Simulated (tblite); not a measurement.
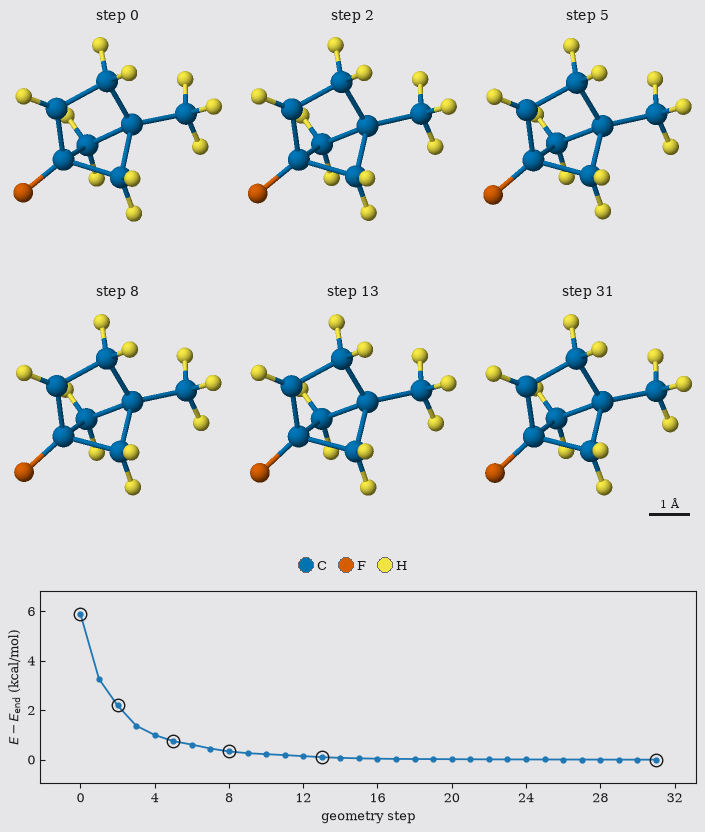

Frames of a relaxation of C7H10F (multiplicity 2), marked on the history of the run. The picture is a ball-and-stick view, seen at a tilt.

Level of theory: tblite 0.8.0, GFN2-xTB geometry optimisation, gas phase. 

Q: What happens along the run?

A: The energy falls by 5.89 kcal/mol in 31 geometry steps. The F atom moves most after the best rigid fit: 0.14 Å. By element the largest moves are F 0.14 Å, H 0.12 Å, C 0.08 Å. Among the contacts that change: C–C 1.583 → 1.545 Å, C–F 1.338 → 1.361 Å, C–H 1.109 → 1.087 Å, C–C 1.562 → 1.551 Å. Among the angles between lasting bonds that change: C–C–C 106.3° → 101.4°, C–C–H 117.8° → 113.7°, C–C–C 105.4° → 101.4°. From step 0 to 2: a C atom moves most (0.04 Å), energy −3.70 kcal/mol. From step 2 to 5: an H atom moves most (0.05 Å), energy −1.44 kcal/mol. From step 5 to 8: the F atom moves most (0.05 Å), energy −0.42 kcal/mol. From step 8 to 13: H atoms move most (0.04 Å), energy −0.23 kcal/mol. From step 13 to 31: H atoms move most (0.03 Å), energy −0.10 kcal/mol.

The GFN2-xTB geometry optimisation behind this (18 atoms in its input) took 0.25 s of wall time on one thread of AMD EPYC, with a peak memory of 0.18 GiB. The host was shared, so the time is rough.
